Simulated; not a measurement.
# Screening of a field by eight layers of CaS(001)

Eight layers of CaS(001) in a weak electric field along the normal (PBEsol in the unnamed code), with the atoms held in place. The curve is the change of the local field over that of the applied one, averaged over planes and then over 2.8 Å along z; ticks mark the 8 atomic layers.

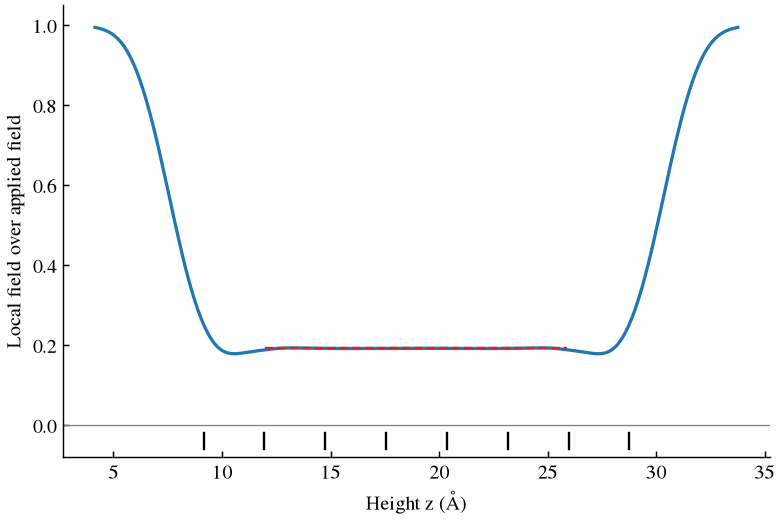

At the edges of the plot the field comes close to the applied one. In the middle it averages 0.19 of the applied field (dashed), whose inverse, about 5.2, is a rough figure for the permittivity of the interior across the layers, from the electrons alone since the atoms are held.

Unless a measurement is named, the values are calculated.

Measured cost of this study's runs, whether or not they are used above (unnamed code, SCF, PBEsol, CaS, 16 atoms, k-mesh 8×8×1, cutoff 420 eV): 2 runs, 37 to 38 s each, on 4 threads of Arm Neoverse V1, shared host.
